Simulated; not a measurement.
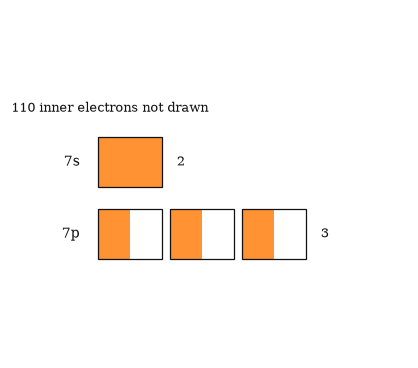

Figure 1. The outer shells as the input fills them: a box for each of the 2l + 1 orbitals, shaded by the share of the shell that is filled, with the electron count at the right.

# Mc: atomic calculation

System: atomic moscovium (Mc) in the configuration [Rn] 5f14 6d10 7s2 7p3 (7p1/2: 2, 7p3/2: 1).
Method: Dirac Kohn-Sham, LDA (Slater exchange, Perdew-Wang correlation), spin-unpolarised, spherical densities, finite nucleus (the in-house radial solver).

Outcome:

- outcome: converged
- total energy: −50955.1979 hartree
- kinetic energy: 75079.2760 hartree
- electron–nucleus energy: −143298.7723 hartree
- Hartree energy: 17982.4905 hartree
- exchange–correlation energy: −718.192194 hartree
- radius at density 0.001 e/bohr³: 4.69 bohr
- SCF iterations: 17
- hardware: 1 thread of Arm Neoverse N1, 69 GiB of memory available, shared host

What is odd here:

A numerical setting was moved from its usual value: mixing history nhist = 20. The program ran to the end, and its total energy equals that of the same run with the usual input (−50955.19789 hartree) within 10⁻⁵ hartree, so the oddity leaves no trace in it.

The input:
```
Z 115
configuration [Rn] 5f14 6d10 7s2 7p3
relativity Dirac
functional lda,pw
spin unpolarised
j_filling energy
nucleus finite rms 6.1036 fm
c 137.035999084
history 20
max_iterations 80
```

Energies in input and log are in hartree, lengths in bohr (the nuclear radius in fm).

The run was one of a batch that the task file lists, launched with:
```bash
python <driver script> task.json out
```

Log:
```
1s1/2   1   2.0000       -7560.95231884
2s1/2   1   2.0000       -1556.99639625
2p1/2   1   2.0000       -1522.79506194
2p3/2   1   4.0000       -1058.50498261
3s1/2   1   2.0000        -419.88335319
3p1/2   1   2.0000        -401.96400631
3p3/2   1   4.0000        -289.18856577
3d3/2   1   4.0000        -259.89380761
3d5/2   1   6.0000        -241.30864626
4s1/2   1   2.0000        -121.59519783
4p1/2   1   2.0000        -112.55484749
4p3/2   1   4.0000         -80.12971431
4d3/2   1   4.0000         -65.80104147
4d5/2   1   6.0000         -60.72683870
4f5/2   1   6.0000         -41.94829759
4f7/2   1   8.0000         -40.44157473
5s1/2   1   2.0000         -32.47800506
5p1/2   1   2.0000         -28.33194492
5p3/2   1   4.0000         -18.82359376
5d3/2   1   4.0000         -12.72184859
5d5/2   1   6.0000         -11.40372606
5f5/2   1   6.0000          -4.13935889
5f7/2   1   8.0000          -3.84709020
6s1/2   1   2.0000          -6.34949451
6p1/2   1   2.0000          -4.78571849
6p3/2   1   4.0000          -2.66482513
6d3/2   1   4.0000          -0.83494460
6d5/2   1   6.0000          -0.65384759
7s1/2   1   2.0000          -0.62092254
7p1/2   1   2.0000          -0.27927252
7p3/2   1   1.0000          -0.10229398
Etot -50955.19788553927
Ekin 75079.27602870364
Encl -143298.77226578648
Eh 17982.4905455873
Exc -718.1921940437308
err 2.187005683104889e-09
it 17
```

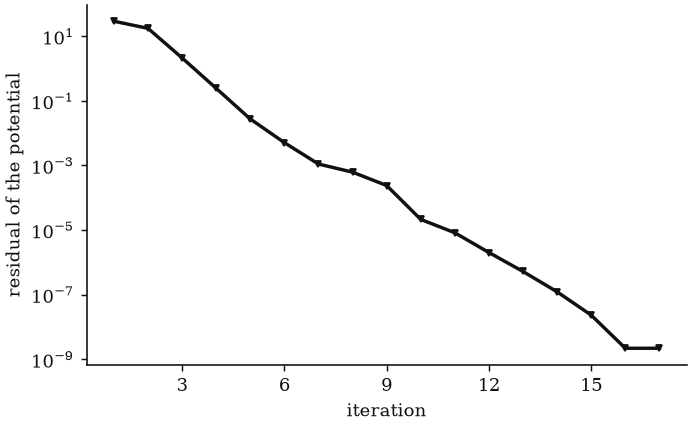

Figure 2. Convergence: residual of the potential against the iteration. The residual falls almost steadily, with no more than small rises or pauses. It goes from 29 to 2.2×10⁻⁹ in 17 steps.

Of two timed runs behind this, the shorter took 0.29 s of wall time and the longer 0.31 s, on one thread of Arm Neoverse N1. The machines were shared, so the times are rough.
